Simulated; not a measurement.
# From PBEsol to G0W0: WSi2N4/WSi2N4 (MoSi2N4 type multilayer), part 2 of 3

Wanted: the gap of WSi2N4/WSi2N4 (MoSi2N4 type multilayer) with a many-body correction, and the time that it takes.

PBEsol, then G0W0 on it, plane waves, PAW. Known limits of the many-body steps: finite bands, screening cutoff and k mesh; no spin-orbit coupling in G0W0; screening cutoff under 40 eV in some runs.

So far. Step 2 (Relaxation): The program's warnings for this run: band table not solved further.

## 3. The PBEsol band structure

Levels along a band path and on the mesh show where this functional puts the band edges.

This step: DFT, PBEsol, plane waves, PAW; PAW set soft_1.

The cell differs from the one that the last finished run ended in (c 61.400 → 56.300 Å).

File input.yaml:

```yaml
crystal:
  lattice:
    - [2.8846045649, 0.0, 0.0]
    - [-1.4423022824, 2.4981408331, 0.0]
    - [0.0, 0.0, 56.3]
  atoms:
    - { symbol: W, position: [0.0, 0.0, 0.4146909965] }
    - { symbol: "N", position: [0.3333333333, 0.6666666667, 0.4367318954] }
    - { symbol: "N", position: [0.3333333333, 0.6666666667, 0.3926288742] }
    - { symbol: Si, position: [0.3333333333, 0.6666666667, 0.4675196504] }
    - { symbol: Si, position: [0.3333333333, 0.6666666667, 0.3618092431] }
    - { symbol: "N", position: [0.6666666667, 0.3333333333, 0.4763229535] }
    - { symbol: "N", position: [0.6666666667, 0.3333333333, 0.3528021674] }
    - { symbol: W, position: [0.0, 0.0, 0.5853090035] }
    - { symbol: "N", position: [0.6666666667, 0.3333333333, 0.6073711258] }
    - { symbol: "N", position: [0.6666666667, 0.3333333333, 0.5632681046] }
    - { symbol: Si, position: [0.6666666667, 0.3333333333, 0.6381907569] }
    - { symbol: Si, position: [0.6666666667, 0.3333333333, 0.5324803496] }
    - { symbol: "N", position: [0.3333333333, 0.6666666667, 0.6471978326] }
    - { symbol: "N", position: [0.3333333333, 0.6666666667, 0.5236770465] }
  periodic: [true, true, false]
kpoints:
  mp_grid: { grid: [9, 9, 1] }
  band_path:
    path:
      - [0, 0, 0]
      - [0.5, 0, 0]
      - [0.3333333333333, 0.3333333333333, 0]
      - [0, 0, 0]
    npoints: 10
hamiltonian:
  xc: pbesol
  pseudopotentials: { kind: paw, paw: { folder: soft_1 }, xc_functional: pbe }
scf:
  occupations: { method: fermi_dirac, width: 0.02 }
  n_extra_bands: 8
output:
  eigenvalues: true
  forces: true
  stress: true
  write_density: true
  write_potential: true
  elf: true
  volumetric_format: npy
```

On the command line:

```bash
dft run input.yaml --threads 2 --pin off --max-ram 92160MiB --backend cuda --events-out ev --progress --plain --runs-dir out --devices 1 --max-vram 13GiB
```

Numbers of over 12 decimals in the logs are rounded to 6 here.

Log:

```text
[...]
GPUs: using 1 of 1 available (devices: 1).
[...]
GPU FFT provider: cuFFT
GPU libraries: cuBLAS 13.8.2, cuFFT 12.4.0, cuSOLVER 12.3.4
Crystal: 14 atoms, lattice volume = 405.706 Å³
Basis set: ecut = 420 eV, 7917 PW (Γ), exchange–correlation on 40×40×768 points (8 copies of the dense FFT grid, shifted against one another)
Bands: 50, of which v1, the nominal top of the filled ones, is band 42 counted from 1 (41 counted from 0)
Symmetry: 12 space group operations
[...]
k-points: 12 of 81
[...]
GPU buffer pool allocated for 153600 grid points (all kernels)
[...]
SCF iter   1: F=—  HF=-26058.046591 eV  |F-HF|=—  |Δ(HF+E_count)|=         —  Δρ=1.04e-1  dr2=4.72e1  ethr=3.10e-3  ⟨swp⟩=14.8  Hψ=4913  notcnv=0
[...]
SCF iter  12: F=-26044.134354 eV  HF=-26044.134354 eV  |F-HF|=5.95e-9  |Δ(HF+E_count)|=   2.58e-9  Δρ=1.76e-6  dr2=1.39e-8  ethr=1.19e-10  ⟨swp⟩=34.8  Hψ=8792  notcnv=0
SCF 1 converged in 12 iterations: F = -26044.134354 eV  dr2 = 1.39e-8
[...]
NSCF: frozen V_eff on 31 k-points
WARN: The output density's exchange-correlation potential varies sharply where the density is thin. Do not read a vacuum level from v_tot or v_xc, or from such a field of the output density. On a cell that repeats whose density bears no net charge and no dipole along the vacuum's axis use v_es (v_loc + v_h of the components); under efield.dipole_correction with no amplitude use v_es + v_field, which holds any externa [...]
SCF converged after 12 iterations
Free energy (F): -26044.134354 eV
[...]
Internal energy: -26044.134354 eV  (E = F + TS)
E sigma→0 (E₀):  -26044.134354 eV
Fermi energy:    -4.107343 eV
[...]
--- Forces (eV/Å), atoms counted from 1 ---
  atom   1  W     -0.00000000     0.00000000    -0.03937320
  atom   2  N      0.00000000    -0.00000000     0.00435296
  atom   3  N      0.00000000    -0.00000000    -0.02137502
  atom   4  Si     0.00000000    -0.00000000    -0.00314964
  atom   5  Si     0.00000000    -0.00000000    -0.08714666
  atom   6  N     -0.00000000     0.00000000     0.00338951
  atom   7  N     -0.00000000     0.00000000    -0.03735544
  atom   8  W      0.00000000    -0.00000000     0.03937320
  atom   9  N     -0.00000000     0.00000000     0.02137502
  atom  10  N     -0.00000000     0.00000000    -0.00435296
  atom  11  Si    -0.00000000     0.00000000     0.08714666
  atom  12  Si    -0.00000000     0.00000000     0.00314964
  atom  13  N      0.00000000    -0.00000000     0.03735544
  atom  14  N      0.00000000    -0.00000000    -0.00338951
  max |Σ_I F_I| component: 1.30e-16 eV/Å
--- 2D stress c σ (N/m, compression-positive) ---
        7.410021      -0.000000       0.000000
       -0.000000       7.410021       0.000000
        0.000000       0.000000       0.000000
  P = ½ c Tr σ = 7.4100 N/m
--- Band table (eV; the first three rows and the last of 12) ---
  k-point 0: bands = [... 38 lower, -8.0569, -7.3993, -5.2073, -5.0867, -2.2200, -2.2200, -2.2183, -2.2183, ... 4 higher]
  k-point 1: bands = [... 38 lower, -7.7984, -7.3802, -5.4847, -5.4360, -2.4482, -2.3525, -2.2161, -2.2154, ... 4 higher]
  k-point 2: bands = [... 38 lower, -7.9379, -7.4719, -6.2976, -6.2760, -2.2936, -2.1762, -2.1186, -2.1164, ... 4 higher]
  k-point 11: bands = [... 38 lower, -7.7937, -7.7937, -5.5334, -5.5334, -3.1017, -3.0988, -0.3760, -0.3760, ... 4 higher]
```

Run time: 9.9 s. Hardware: 1 × NVIDIA H100 80GB HBM3 (shared by 6 runs) with 2 threads of AMD EPYC 7R13 (Zen 3), shared host; peak memory 1.1 GiB; 10 s of CPU time.

The column dr2 measures how far the density is from self-consistency, as an energy; F and HF (Harris–Foulkes) agree once it is small.

Numbers from this step:

| Item | Value |
| --- | --- |
| filled bands | 42 |
| gap | 1.985 eV |
| valence top at | Γ |
| conduction bottom at | K |
| least direct gap | 2.432 eV |
| cell height | 56.3 Å |
| thickness between outer atoms | 16.57 Å |
| ionisation potential (top face) | 5.086 eV |
| electron affinity (top face) | 3.101 eV |

Over mesh and path the gap is 1.985 eV, from k = Γ to k = (0.333, 0.333, 0.000). The least direct gap found is 2.432 eV, at k = (0.333, 0.333, 0.000). The program's warnings for this run: xc potential rough in thin density.

Electronic bands along the path, in eV, zero at the top of the highest nominally filled band:

```csv
point,band 39,band 40,band 41,band 42,band 43,band 44,band 45,band 46
Γ,-2.97,-2.31,-0.12,0.00,2.87,2.87,2.87,2.87
M,-2.47,-2.31,-1.44,-1.41,2.05,2.08,2.59,2.61
K,-2.71,-2.71,-0.45,-0.45,1.99,1.99,4.71,4.71
Γ,-2.97,-2.31,-0.12,0.00,2.87,2.87,2.87,2.87
```

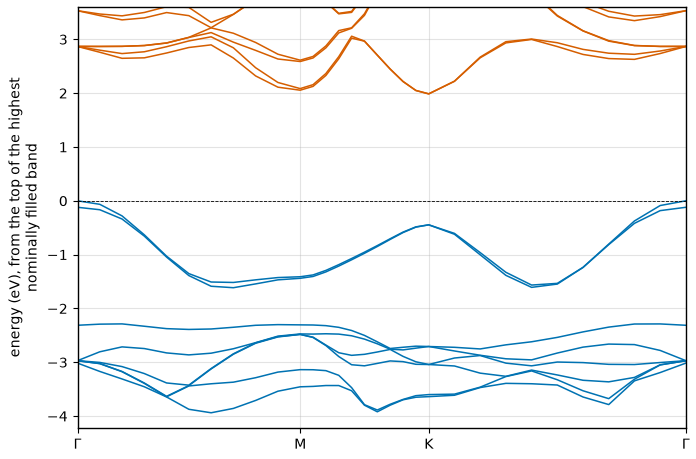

Electronic bands along the path; lines of filled and empty bands in two colours.

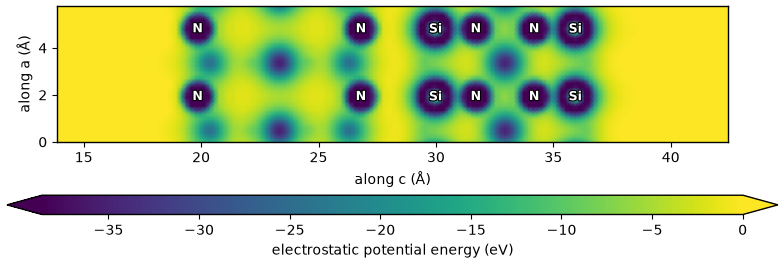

Electrostatic potential energy in the ca plane at fractional y = 0.333, with atoms of N and Si within 0.2 Å of it. With pseudopotentials it is smooth inside the atoms' cores, unlike the true potential. The far vacuum is left out of the map.

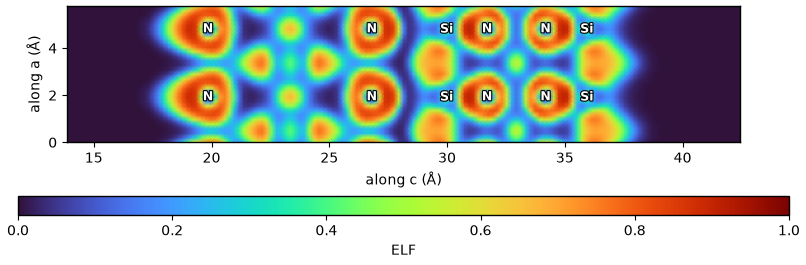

ELF in the ca plane at fractional y = 0.333, with atoms of N and Si within 0.2 Å of it. It is the smooth field of the valence electrons, not physical close to the nuclei. The far vacuum is left out of the map.

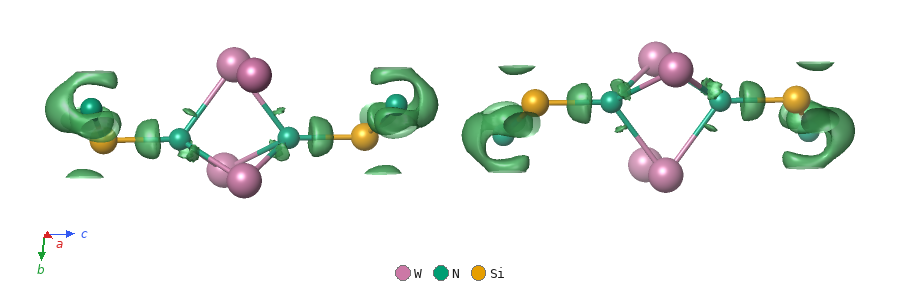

Surface of ELF = 0.83. Bonds to atoms that aren't drawn are left out.

## 4. The quasiparticle correction

G0W0 replaces the xc potential by a self-energy built once from the orbitals of the start. Levels are corrected in the window of bands that the input names, at points of the mesh.

This step: G0W0 on PBEsol, plane waves, PAW; PAW set soft_1.

Edit input.yaml of step 3 so:

```diff
@@ -23,9 +23,2 @@
   mp_grid: { grid: [9, 9, 1] }
-  band_path:
-    path:
-      - [0, 0, 0]
-      - [0.5, 0, 0]
-      - [0.3333333333333, 0.3333333333333, 0]
-      - [0, 0, 0]
-    npoints: 10
 hamiltonian:
@@ -34,11 +27,9 @@
 scf:
-  occupations: { method: fermi_dirac, width: 0.02 }
-  n_extra_bands: 8
-output:
-  eigenvalues: true
-  forces: true
-  stress: true
-  write_density: true
-  write_potential: true
-  elf: true
-  volumetric_format: npy
+  occupations: { method: fixed }
+  convergence: { dr2_threshold: 1.0e-10 }
+gw:
+  n_empty_bands: 482
+  ecut_chi: 65.0
+  qp_bands: [v4, c4]
+  qp_kpoints: band_edges
+  screening: { model: contour_deformation }
```

Log:

```text
GPUs: using 1 of 1 available (devices: 1).
[...]
GPU FFT provider: cuFFT
GPU libraries: cuBLAS 13.8.2, cuFFT 12.4.0, cuSOLVER 12.3.4
Crystal: 14 atoms, lattice volume = 405.706 Å³
Basis set: ecut = 420 eV, 7917 PW (Γ)
Bands: 56, of which v1, the nominal top of the filled ones, is band 42 counted from 1 (41 counted from 0)
Symmetry: 12 space group operations
[...]
k-points: 12 of 81
[...]
GPU buffer pool allocated for 153600 grid points (all kernels)
[...]
SCF iter   1: F=—  HF=-26058.040651 eV  |F-HF|=—  |Δ(HF+E_count)|=         —  Δρ=1.04e-1  dr2=4.72e1  ethr=3.10e-3  ⟨swp⟩=7.8  Hψ=4054  notcnv=0  defer=133
[...]
SCF iter  15: F=-26044.134346 eV  HF=-26044.134346 eV  |F-HF|=2.29e-10  |Δ(HF+E_count)|=  5.49e-10  Δρ=6.60e-8  dr2=2.75e-11  ethr=1.00e-12  ⟨swp⟩=28.5  Hψ=5496  notcnv=0
SCF 1 converged in 15 iterations: F = -26044.134346 eV  dr2 = 2.75e-11
[...]
the band table was solved once the SCF had ended and its energy, with any forces and stress, was formed, with the checks that follow a solve (4153 applications of the Hamiltonian). They found nothing against the state; the energy, forces and stress were not computed again (output.eigenvalues in the input reference)
[...]
G₀W₀ screening: q 1/12
[... further progress lines ...]
[...]
SCF converged after 15 iterations
Free energy (F): -26044.134346 eV
[...]
Internal energy: -26044.134346 eV  (E = F + TS)
E sigma→0 (E₀):  -26044.134346 eV
Fermi energy:    -5.086536 eV
[...]
--- Band table (eV; the first three rows and the last of 12) ---
  k-point 0: bands = [... 38 lower, -8.0568, -7.3992, -5.2072, -5.0865, -2.2198, -2.2198, -2.2181, -2.2181, ... 10 higher]
  k-point 1: bands = [... 38 lower, -7.7983, -7.3801, -5.4845, -5.4358, -2.4481, -2.3523, -2.2159, -2.2153, ... 10 higher]
  k-point 2: bands = [... 38 lower, -7.9377, -7.4718, -6.2974, -6.2758, -2.2935, -2.1760, -2.1184, -2.1163, ... 10 higher]
  k-point 11: bands = [... 38 lower, -7.7936, -7.7936, -5.5332, -5.5332, -3.1015, -3.0986, -0.3758, -0.3758, ... 10 higher]
  ° read free of the cell's end (the report's vacuum.weakly_bound_levels)
--- G₀W₀: contour deformation, 6 samples at zero and on the imaginary axis and 2 off it, 81 q-points, 482 empty bands' worth ---
  eigenvalues of the whole cell's RPA ε∞ on this k-mesh (on a slab, of 1 + 4πα/V) = 1.2713, 3.5583, 3.5583; static W/v taken at q = 0 is 0.413927
  bands read: the sum over 524 bands ends inside a degenerate multiplet in 2 slots, whose members it reads at an even weight; the widest, k=0: bands 524 to 525 (counted from 1) at 1/2 each
  gw.qp_kpoints: band_edges: 9 of 12 stored k-points solved, in 1 pass; an edge of the gap read off the rows below is read off those points alone
    valence top: of the k-points left out ik 7 came nearest to being solved in a further pass, in band 42 (counted from 1, as in the quasiparticle table): it holds the edge there only if its correction is more favourable than any solved in that band by at least 1.360 eV; those differ by 0.222 eV
    conduction bottom: of the k-points left out ik 6 came nearest to being solved in a further pass, in band 43 (counted from 1, as in the quasiparticle table): it holds the edge there only if its correction is more favourable than any solved in that band by at least 0.896 eV; those differ by 0.148 eV
    ik  band        ε_KS         Σx   Σc(E_QP)       V_xc       Z   E_QP_lin       E_QP  E_QP is
     0    39     -8.0568   -22.2730     3.1789   -19.1033  0.7645    -8.0475    -8.0475  root
     0    40     -7.3992   -21.6966     3.5746   -17.8347  0.7743    -7.6877    -7.6865  root
     0    41     -5.2072   -20.6512     1.1322   -19.6390  0.7827    -5.0873    -5.0871  root
     0    42     -5.0865   -20.8145     1.2124   -19.7339  0.7832    -4.9550    -4.9547  root
     0    43     -2.2198   -15.1819    -3.7159   -19.9789  0.7765    -1.1197    -1.1388  root
     0    44     -2.2198   -15.1819    -3.7159   -19.9789  0.7765    -1.1197    -1.1388  root
     0    45     -2.2181   -15.1917    -3.7144   -19.9873  0.7764    -1.1178    -1.1370  root
     0    46     -2.2181   -15.1917    -3.7144   -19.9873  0.7764    -1.1178    -1.1370  root
     1    39     -7.7983   -21.9220     3.5602   -18.1676  0.7706    -7.9930    -7.9925  root
     1    40     -7.3801   -21.8742     3.6034   -18.0060  0.7740    -7.6458    -7.6449  root
     1    41     -5.4845   -20.7722     1.3724   -19.4916  0.7803    -5.3929    -5.3928  root
     1    42     -5.4358   -20.8041     1.4015   -19.4974  0.7807    -5.3412    -5.3411  root
     1    43     -2.4481   -14.1687    -3.7602   -18.9530  0.7858    -1.4084    -1.4241  root
     1    44     -2.3523   -14.3824    -3.7312   -19.1565  0.7836    -1.2926    -1.3095  root
     1    45     -2.2159   -15.3055    -3.7589   -20.1389  0.7769    -1.1226    -1.1415  root
     1    46     -2.2153   -15.3108    -3.7580   -20.1433  0.7769    -1.1219    -1.1408  root
     2    39     -7.9377   -21.5551     3.6322   -17.6133  0.7689    -8.2488    -8.2473  root
     2    40     -7.4718   -21.8039     3.5958   -17.9082  0.7728    -7.7730    -7.7717  root
     2    41     -6.2974   -20.3657     1.6355   -18.7480  0.7751    -6.2796    -6.2796  root
     2    42     -6.2758   -20.4026     1.6559   -18.7637  0.7754    -6.2588    -6.2588  root
     2    43     -2.2935   -14.1288    -3.8514   -18.9917  0.7856    -1.2660    -1.2820  root
     2    44     -2.1760   -14.4265    -3.8242   -19.2866  0.7828    -1.1225    -1.1402  root
     2    45     -2.1184   -15.6353    -3.9474   -20.6434  0.7774    -1.0391    -1.0579  root
     2    46     -2.1163   -15.6408    -3.9478   -20.6497  0.7774    -1.0362    -1.0551  root
     3    39     -7.8673   -21.3044     3.6064   -17.2977  0.7683    -8.2702    -8.2676  root
     3    40     -7.4491   -21.6142     3.5715   -17.6938  0.7722    -7.7998    -7.7980  root
     3    41     -6.7082   -20.0405     1.8160   -18.1703  0.7744    -6.7625    -6.7624  root
     3    42     -6.6118   -20.3298     1.9549   -18.3129  0.7753    -6.6737    -6.6737  root
     3    43     -2.3158    -9.4726    -4.3107   -14.7559  0.8064    -1.3302    -1.3433  root
     3    44     -2.1248    -9.9390    -4.2390   -15.2143  0.8004    -1.0719    -1.0886  root
     3    45     -2.1061   -11.3619    -4.1706   -16.5668  0.7940    -1.0545    -1.0719  root
     3    46     -1.9396   -11.5793    -4.2514   -16.8635  0.7941    -0.8896    -0.9070  root
     4    39     -7.6108   -22.1018     3.4600   -18.6024  0.7657    -7.6502    -7.6502  root
     4    40     -7.3871   -21.6200     3.6549   -17.5697  0.7724    -7.7848    -7.7825  root
     4    41     -6.5619   -19.9926     1.8340   -18.0897  0.7793    -6.6307    -6.6306  root
     4    42     -6.5163   -20.1676     1.8983   -18.1997  0.7791    -6.5859    -6.5858  root
     4    43     -2.9603    -8.4438    -4.1829   -13.5596  0.8126    -2.0162    -2.0275  root
     4    44     -2.8648    -8.4714    -4.1592   -13.5890  0.8112    -1.8941    -1.9065  root
     4    45     -2.4390    -8.4049    -4.2777   -13.7013  0.8088    -1.4057    -1.4203  root
     4    46     -2.3422    -8.4306    -4.3009   -13.7581  0.8091    -1.3009    -1.3156  root
[...]
10    43     -2.4444   -16.9182    -3.6115   -21.5163  0.7782    -1.4426    -1.4578  root
    10    44     -2.4365   -16.9457    -3.6064   -21.5415  0.7780    -1.4318    -1.4472  root
    10    45     -0.9153    -9.6490    -4.6302   -15.3490  0.7915     0.1759     0.1546  root
    10    46     -0.8769    -9.4650    -4.5879   -15.1391  0.7902     0.2323     0.2094  root
    11    39     -7.7936   -21.1858     3.4884   -17.1747  0.7693    -8.3207    -8.3162  root
    11    40     -7.7936   -21.1858     3.4884   -17.1747  0.7693    -8.3207    -8.3162  root
    11    41     -5.5332   -20.7171     1.1966   -19.6730  0.7833    -5.3809    -5.3806  root
    11    42     -5.5332   -20.7171     1.1966   -19.6730  0.7833    -5.3809    -5.3806  root
    11    43     -3.1015   -16.6925    -3.2437   -20.8758  0.7849    -2.1507    -2.1618  root
    11    44     -3.0986   -16.7295    -3.2440   -20.9134  0.7847    -2.1476    -2.1588  root
    11    45     -0.3758   -15.1142    -4.9325   -21.0901  0.7612     0.6985     0.6677  root
    11    46     -0.3758   -15.1142    -4.9325   -21.0901  0.7612     0.6985     0.6677  root
```

Elapsed: 2.2 min, on 1 × NVIDIA H100 80GB HBM3 (shared by 6 runs) with 2 threads; peak memory 2.7 GiB.

Numbers from this step:

```yaml
bands_summed: 524
plane_waves_in_the_screening_matrix: 429
q_points_in_the_mesh: 81
g0w0_gap_over_the_corrected_points: 2.793 eV
k_of_the_valence_top: 0, 0, 0
k_of_the_conduction_bottom: 0.3333, 0.3333, 0
starting_gap_on_the_mesh: 1.985 eV
z_at_the_valence_top: 0.7832
z_at_the_conduction_bottom: 0.7849
least_direct_g0w0_gap_over_the_corrected_points: 3.219 eV
```

Over 9 of 12 irreducible mesh points the G0W0 gap is 2.793 eV, from k = Γ to k = (0.333, 0.333, 0.000). The PBEsol gap of this run on the mesh is 1.985 eV. The two states that bound the G0W0 gap lie that far apart at the start, so the correction of the gap is 2.793 − 1.985 = +0.808 eV.

Labels follow the order of the start: v1 is the top filled band, c1 the lowest empty one; levels that stay degenerate share a row, the window can cut a multiplet, doubted levels are not marked in this list, bands outside the window were not corrected, and the list may be a part of the corrected levels. Levels before and after the correction, in eV, zero at the valence-band top of each column:

```csv
,conduction bottom,valence top
Kohn-Sham,1.99,0.00
G0W0,2.79,0.00
```

```
                           level  occupation  energy (eV)
Kohn-Sham                   Γ v3           2       -2.313
Kohn-Sham                   Γ v2           2       -0.121
Kohn-Sham                   Γ v1           2        0.000
Kohn-Sham                Γ c1-c3           0        2.867
Kohn-Sham     (0.333 0.333 0) v3           2       -2.707
Kohn-Sham  (0.333 0.333 0) v2-v1           2       -0.447
Kohn-Sham  (0.333 0.333 0) c1-c2           0        1.985
Kohn-Sham     (0.333 0.333 0) c3           0        4.711
     G0W0                   Γ v3           2       -2.732
     G0W0                   Γ v2           2       -0.132
     G0W0                   Γ v1           2        0.000
     G0W0                Γ c1-c3           0        3.816
     G0W0     (0.333 0.333 0) v3           2       -3.361
     G0W0  (0.333 0.333 0) v2-v1           2       -0.426
     G0W0  (0.333 0.333 0) c1-c2           0        2.793
     G0W0     (0.333 0.333 0) c3           0        5.622
```

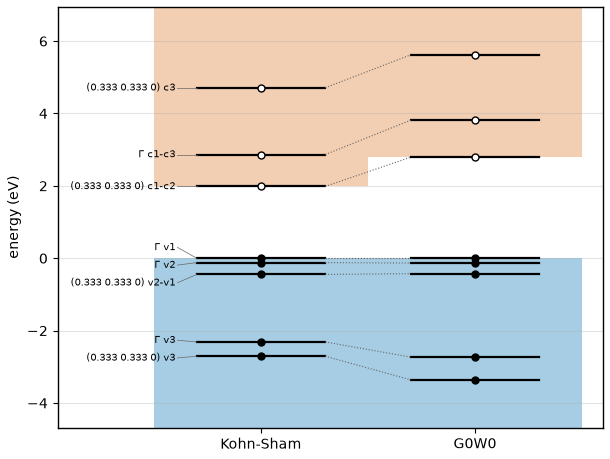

Levels before and after the correction. Shaded: valence and conduction bands. Filled marks are occupied levels, open marks empty ones.

The parts of the quasiparticle energy for the two states that bound the G0W0 gap, in eV on the run's own scale (QP = start + Σx + Σc − Vxc, with Σc at the quasiparticle energy):

```
             edge                      k  band   start       Σx      Σc      Vxc      Z      QP
      valence top                      Γ    42  −5.087  −20.814   1.212  −19.734  0.783  −4.955
conduction bottom  (0.333, 0.333, 0.000)    43  −3.102  −16.692  −3.244  −20.876  0.785  −2.162
```

[end of part 2 of 3]

[Paths, hosts, dates, memory and timing lines, banners, echoed tables and standing remarks are left out of the program output.]

[Logs are printed without paths, hosts, clocks, repeated set-up lines and the standing remarks that a program may print on its own settings, such as how far it seeks lower states.]

[Runs of the session that timed out or met a known fault of the program may be left out.]

[Cells called generated may have been cut or substituted from an entry of the Crystallography Open Database or the Materials Project.]

[Hosts, paths, dates, database ids (printed as entryN), source tags and the programs' standing remarks are cut or masked in the printed files.]
